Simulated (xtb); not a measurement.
# CH4BFS (SMILES CB(F)S) at GFN2-xTB

Aim: a structure relaxation of CH4BFS. 

The calculation is run with xtb 6.7.1.

4 further runs of the same task are left out: 1 that didn't finish, 3 set aside as unsound or not needed.

## 1. Starting point

The species is CH4BFS (8 atoms), meant as a singlet with charge 0. SMILES: `CB(F)S`. Geometry: a rough force-field guess. This is one conformer, not always the lowest. The run starts from this shape.

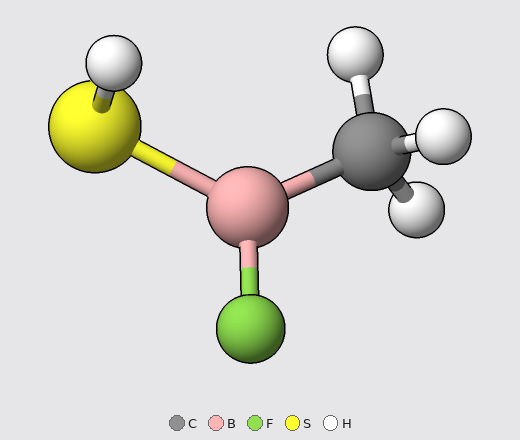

The structure, seen from a chosen angle (carbon grey, boron pink, fluorine green, sulfur yellow, hydrogen white).

## 2. A structure relaxation at GFN2-xTB

The input, .CHRG:

```
0
```

The input, .UHF:

```
0
```

The input, geom.xyz:

```xyz
8
CH4BFS
C     -0.00360     0.96860    -0.14070
B      0.45290    -0.49200    -0.10850
F      1.81290    -0.76870     0.15780
S     -0.66820    -1.89830    -0.41330
H      0.13400     1.48700     0.81260
H      0.49880     1.58150    -0.94270
H     -1.11170     1.04400    -0.37240
H     -1.02290    -1.97920     0.95140
```

Launch:

```
$ xtb -o --gfn2 --json -- geom.xyz > geom.out
```

The log of the run:

```text
* xtb version 6.7.1
   ID    Z sym.   atoms
    1    6 C      1
    2    5 B      2
    3    9 F      3
    4   16 S      4
    5    1 H      5-8

           -------------------------------------------------
          |                Calculation Setup                |
           -------------------------------------------------

          program call               : xtb -o --gfn2 --json -- geom.xyz
          coordinate file            : geom.xyz
          omp threads                :                     1

           -------------------------------------------------
          |                 G F N 2 - x T B                 |
           -------------------------------------------------

      * Hamiltonian:
        H0-scaling (s, p, d)           1.850000    2.230000    2.230000
        zeta-weighting                 0.500000
      * Dispersion:
        s8                             2.700000
        a1                             0.520000
        a2                             5.000000
        s9                             5.000000
      * Repulsion:
        kExp                           1.500000    1.000000
        rExp                           1.000000
      * Coulomb:
        alpha                          2.000000
        third order                    shell-resolved
        anisotropic                    true
        a3                             3.000000
        a5                             4.000000
        cn-shift                       1.200000
        cn-exp                         4.000000
        max-rad                        5.000000

          ...................................................
          :                      SETUP                      :
          :.................................................:
          :  # basis functions                  26          :
          :  # atomic orbitals                  25          :
          :  # shells                           13          :
          :  # electrons                        24          :
          :  max. iterations                   250          :
          :  Hamiltonian                  GFN2-xTB          :
          :  restarted?                      false          :
          :  GBSA solvation                  false          :
          :  PC potential                    false          :
          :  electronic temp.          300.0000000     K    :
          :  accuracy                    1.0000000          :
          :  -> integral cutoff          0.2500000E+02      :
          :  -> integral neglect         0.1000000E-07      :
          :  -> SCF convergence          0.1000000E-05 Eh   :
          :  -> wf. convergence          0.1000000E-03 e    :
          :  Broyden damping             0.4000000          :
          :  net charge                          0          :
          :  unpaired electrons                  0          :
          ...................................................

 iter      E             dE          RMSdq      gap      omega  full diag
   1    -13.2473733 -0.132474E+02  0.755E+00    5.28       0.0  T
   2    -13.4281609 -0.180788E+00  0.585E+00    1.74       1.0  T
   3    -13.4901341 -0.619732E-01  0.317E+00    3.16       1.0  T
[... 7 lines of this table left out ...]
  11    -13.5054685  0.114577E-08  0.517E-04    2.78      68.4  T

   *** convergence criteria satisfied after 11 iterations ***

         #    Occupation            Energy/Eh            Energy/eV
      -------------------------------------------------------------
         1        2.0000           -0.8093691             -22.0241
       ...           ...                  ...                  ...
         6        2.0000           -0.5207832             -14.1712
         7        2.0000           -0.5088521             -13.8466
         8        2.0000           -0.4954364             -13.4815
[... 8 lines of this table left out ...]
        17                         -0.0105097              -0.2860
       ...                                ...                  ...
        25                          0.4962219              13.5029
      -------------------------------------------------------------
                  HL-Gap            0.1020314 Eh            2.7764 eV
             Fermi-level           -0.3307510 Eh           -9.0002 eV

 SCC (total)                   0 d,  0 h,  0 min,  0.002 sec
 SCC setup                      ...        0 min,  0.000 sec (  2.286%)
 Dispersion                     ...        0 min,  0.000 sec (  0.895%)
 classical contributions        ...        0 min,  0.000 sec (  0.406%)
 integral evaluation            ...        0 min,  0.000 sec ( 14.453%)
 iterations                     ...        0 min,  0.001 sec ( 54.069%)
 molecular gradient             ...        0 min,  0.001 sec ( 24.738%)
 printout                       ...        0 min,  0.000 sec (  2.947%)

[... 3 lines left out ...]
         :: total energy             -13.428018196417 Eh    ::
[... 39 lines left out ...]
          :   energy convergence         0.5000000E-05 Eh   :
          :   grad. convergence          0.1000000E-02 Eh/α :
[... 26 lines left out ...]
 * total energy  :   -13.4280182 Eh     change       -0.1719693E-08 Eh
[... 16 lines left out ...]
 * total energy  :   -13.4363182 Eh     change       -0.8300001E-02 Eh
[... 16 lines left out ...]
 * total energy  :   -13.4393673 Eh     change       -0.3049103E-02 Eh
[... 16 lines left out ...]
 * total energy  :   -13.4406092 Eh     change       -0.1241924E-02 Eh
[... 16 lines left out ...]
 * total energy  :   -13.4401008 Eh     change        0.5084670E-03 Eh
[... 16 lines left out ...]
 * total energy  :   -13.4417568 Eh     change       -0.1656052E-02 Eh
[... 18 lines left out ...]
 * total energy  :   -13.4422886 Eh     change       -0.5317734E-03 Eh
[... 16 lines left out ...]
 * total energy  :   -13.4466353 Eh     change       -0.4346722E-02 Eh
[... 16 lines left out ...]
 * total energy  :   -13.4500752 Eh     change       -0.3439930E-02 Eh
[... 16 lines left out ...]
 * total energy  :   -13.4521886 Eh     change       -0.2113331E-02 Eh
[... 16 lines left out ...]
 * total energy  :   -13.4532559 Eh     change       -0.1067381E-02 Eh
[... 16 lines left out ...]
 * total energy  :   -13.4522178 Eh     change        0.1038124E-02 Eh
[... 16 lines left out ...]
 * total energy  :   -13.4542424 Eh     change       -0.2024602E-02 Eh
[... 16 lines left out ...]
 * total energy  :   -13.4552419 Eh     change       -0.9994864E-03 Eh
[... 18 lines left out ...]
 * total energy  :   -13.4555409 Eh     change       -0.2989907E-03 Eh
[... 18 lines left out ...]
 * total energy  :   -13.4557398 Eh     change       -0.1988634E-03 Eh
[... 18 lines left out ...]
 * total energy  :   -13.4557952 Eh     change       -0.5540987E-04 Eh
[... 17 lines left out ...]
 * total energy  :   -13.4558190 Eh     change       -0.2377888E-04 Eh
[... 17 lines left out ...]
 * total energy  :   -13.4558219 Eh     change       -0.2990762E-05 Eh
[... 4 lines left out ...]
   *** GEOMETRY OPTIMIZATION CONVERGED AFTER 19 ITERATIONS ***
[... 2 lines left out ...]
 total energy gain   :        -0.0278038 Eh      -17.4471 kcal/mol
[... 15 lines left out ...]
 final structure:
[... 31 lines left out ...]
          |                Final Singlepoint                |
[... 18 lines left out ...]
          :  -> SCF convergence          0.1000000E-05 Eh   :
          :  -> wf. convergence          0.1000000E-03 e    :
[... 10 lines left out ...]
   *** convergence criteria satisfied after 3 iterations ***
[... 16 lines left out ...]
 SCC (total)                   0 d,  0 h,  0 min,  0.001 sec
 SCC setup                      ...        0 min,  0.000 sec (  2.100%)
 Dispersion                     ...        0 min,  0.000 sec (  0.700%)
 classical contributions        ...        0 min,  0.000 sec (  0.331%)
 integral evaluation            ...        0 min,  0.000 sec ( 24.784%)
 iterations                     ...        0 min,  0.000 sec ( 22.442%)
 molecular gradient             ...        0 min,  0.001 sec ( 46.397%)
 printout                       ...        0 min,  0.000 sec (  2.857%)

         :::::::::::::::::::::::::::::::::::::::::::::::::::::
         ::                     SUMMARY                     ::
         :::::::::::::::::::::::::::::::::::::::::::::::::::::
         :: total energy             -13.455821948064 Eh    ::
         :: gradient norm              0.000890776099 Eh/a0 ::
         :: HOMO-LUMO gap              4.638130108688 eV    ::
         ::.................................................::
         :: SCC energy               -13.553738236249 Eh    ::
         :: -> isotropic ES            0.045224536951 Eh    ::
         :: -> anisotropic ES          0.000389363923 Eh    ::
         :: -> anisotropic XC          0.000968851403 Eh    ::
         :: -> dispersion             -0.003406460693 Eh    ::
         :: repulsion energy           0.097916288185 Eh    ::
         :: add. restraining           0.000000000000 Eh    ::
         :: total charge               0.000000000000 e     ::
         :::::::::::::::::::::::::::::::::::::::::::::::::::::

           -------------------------------------------------
          |                Property Printout                |
           -------------------------------------------------

    * Orbital Energies and Occupations

         #    Occupation            Energy/Eh            Energy/eV
      -------------------------------------------------------------
         1        2.0000           -0.8164738             -22.2174
         2        2.0000           -0.7224757             -19.6596
         3        2.0000           -0.6069673             -16.5164
[... 19 lines of this table left out ...]
        23                          0.3400362               9.2529
       ...                                ...                  ...
        25                          0.6055872              16.4789
      -------------------------------------------------------------
                  HL-Gap            0.1704481 Eh            4.6381 eV
             Fermi-level           -0.3210230 Eh           -8.7355 eV

     #   Z          covCN         q      C6AA      α(0)
     1   6 C        3.676    -0.204    24.797     7.135
     2   5 B        2.520     0.417    16.833     7.112
     3   9 F        0.735    -0.266    11.946     4.082
[... 4 lines of this table left out ...]
     8   1 H        0.923     0.170     1.262     1.757

 Mol. C6AA /au·bohr⁶  :        921.377442
 Mol. C8AA /au·bohr⁸  :      29677.115138
 Mol. α(0) /au        :         47.970311

Wiberg/Mayer (AO) data.
largest (>0.10) Wiberg bond orders for each atom

 ---------------------------------------------------------------------------
     #   Z sym  total        # sym  WBO       # sym  WBO       # sym  WBO
 ---------------------------------------------------------------------------
     1   6 C    3.983 --     2 B    1.030     6 H    0.979     7 H    0.976
                             5 H    0.955
     2   5 B    3.347 --     4 S    1.175     3 F    1.087     1 C    1.030
     3   9 F    1.174 --     2 B    1.087
     4  16 S    2.215 --     2 B    1.175     8 H    0.954
     5   1 H    0.996 --     1 C    0.955
     6   1 H    0.997 --     1 C    0.979
     7   1 H    0.998 --     1 C    0.976
     8   1 H    0.971 --     4 S    0.954
 ---------------------------------------------------------------------------

Topologies differ in total number of bonds
Writing topology from bond orders to xtbtopo.mol

molecular dipole:
                 x           y           z       tot (Debye)
 q only:       -0.823       0.580       0.174
   full:       -0.719       0.887       0.124       2.920
molecular quadrupole (traceless):
                xx          xy          yy          xz          yz          zz
 q only:       -0.270       2.222      -1.883       0.418      -0.085       2.153
  q+dip:        0.336       0.906      -3.742       0.752       0.640       3.406
   full:        0.496       1.101      -4.188       0.772       0.663       3.692

           -------------------------------------------------
          |                Geometry Summary                 |
           -------------------------------------------------

      molecular mass/u    :       77.9167175
   center of mass at/Å    :        0.3982669      -0.9132078      -0.0204183
  moments of inertia/u·Å² :        0.5923319E+02   0.1141880E+03   0.1703532E+03
rotational constants/cm⁻¹ :        0.2845977E+00   0.1476304E+00   0.9895692E-01

 * 7 selected distances

     #   Z          #   Z                                           value/Å
     1   6 C        2   5 B                                       1.5800843
     2   5 B        3   9 F                                       1.3224232
     2   5 B        4  16 S                                       1.7959541 (max)
     1   6 C        5   1 H                                       1.0904123
     1   6 C        6   1 H                                       1.0876319 (min)
     1   6 C        7   1 H                                       1.0878463
     4  16 S        8   1 H                                       1.3269169

 * 5 distinct bonds (by element types)

   Z      Z             #   av. dist./Å        max./Å        min./Å
   1 H    6 C           3     1.0886302     1.0904123     1.0876319
   5 B    6 C           1     1.5800843     1.5800843     1.5800843
   5 B    9 F           1     1.3224232     1.3224232     1.3224232
   1 H   16 S           1     1.3269169     1.3269169     1.3269169
   5 B   16 S           1     1.7959541     1.7959541     1.7959541

optimized geometry written to: xtbopt.xyz

           -------------------------------------------------
          | TOTAL ENERGY              -13.455821948064 Eh   |
          | GRADIENT NORM               0.000890776099 Eh/α |
          | HOMO-LUMO GAP               4.638130108688 eV   |
           -------------------------------------------------

------------------------------------------------------------------------
------------------------------------------------------------------------
 total:
 * wall-time:     0 d,  0 h,  0 min,  0.037 sec
 *  cpu-time:     0 d,  0 h,  0 min,  0.037 sec
 * ratio c/w:     1.000 speedup
 SCF:
 * wall-time:     0 d,  0 h,  0 min,  0.002 sec
 *  cpu-time:     0 d,  0 h,  0 min,  0.002 sec
 * ratio c/w:     1.000 speedup
 ANC optimizer:
 * wall-time:     0 d,  0 h,  0 min,  0.030 sec
 *  cpu-time:     0 d,  0 h,  0 min,  0.030 sec
 * ratio c/w:     1.000 speedup
```

Standard error:

```text
normal termination of xtb
```

It took 0.054 s on 1 thread of AMD EPYC 9R45 (Zen 5), shared host.

The path in brief:

| step | energy from the first frame kept (eV) |
| --- | --- |
| 0 | 0.0000 |
| 1 | -0.2259 |
| 2 | -0.3088 |
| 3 | -0.3426 |
| 4 | -0.3288 |
| 5 | -0.3738 |
| 6 | -0.3883 |
| 7 | -0.5066 |
| 8 | -0.6002 |
| 9 | -0.6577 |
| 10 | -0.6868 |
| 11 | -0.6585 |
| 12 | -0.7136 |
| 13 | -0.7408 |
| 14 | -0.7489 |
| 15 | -0.7543 |
| 16 | -0.7559 |
| 17 | -0.7565 |
| 18 | -0.7566 |

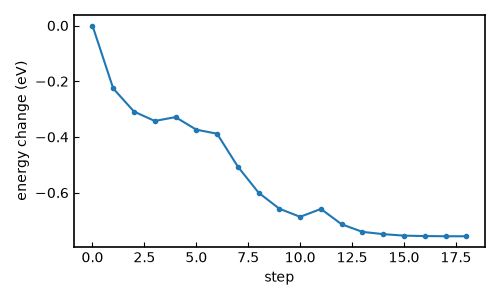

Energy along the run.

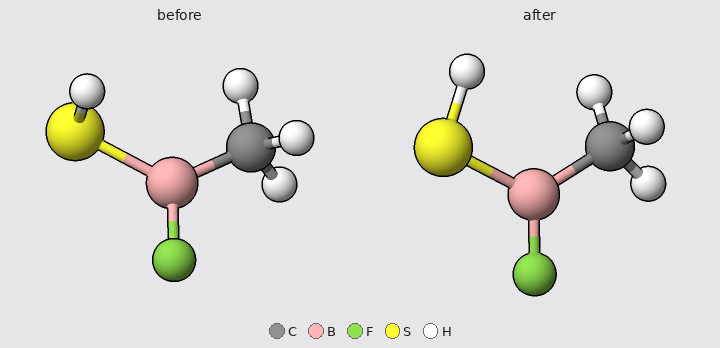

Before and after, at one scale.

After the run. Bond lengths: C1–B2 1.580 Å, B2–F3 1.322 Å, B2–S4 1.796 Å, C1–H5 1.090 Å, C1–H6 1.088 Å, C1–H7 1.088 Å, S4–H8 1.327 Å. Angles: C1–B2–F3 119.9°, C1–B2–S4 123.8°, F3–B2–S4 116.3°, B2–C1–H5 110.4°, B2–C1–H6 111.2°, B2–C1–H7 113.0°, B2–S4–H8 97.0°, H5–C1–H6 106.9°, H5–C1–H7 106.7°, H6–C1–H7 108.2°.

## 3. Outcome

Level: GFN2-xTB.

| quantity | value |
| --- | --- |
| total energy at the end | -13.45582 Eh |
| dipole moment | 2.92 D |
| HOMO energy | -11.05 eV |
| LUMO energy | -6.42 eV |
| HOMO–LUMO gap | 4.64 eV |
| dispersion energy | -8.94 kJ/mol |
| mean polarisability (D4 model) | 48.0 bohr³ |

What this shows: At the final geometry: Bond lengths: C1–B2 1.580 Å, B2–F3 1.322 Å, B2–S4 1.796 Å, C1–H5 1.090 Å, C1–H6 1.088 Å, C1–H7 1.088 Å, S4–H8 1.327 Å. Angles: C1–B2–F3 119.9°, C1–B2–S4 123.8°, F3–B2–S4 116.3°, B2–C1–H5 110.4°, B2–C1–H6 111.2°, B2–C1–H7 113.0°, B2–S4–H8 97.0°, H5–C1–H6 106.9°, H5–C1–H7 106.7°, H6–C1–H7 108.2°. The optimisation took 19 steps and changed the energy by -0.757 eV. Mulliken charges run from -0.28 on S4 to +0.42 on B2.
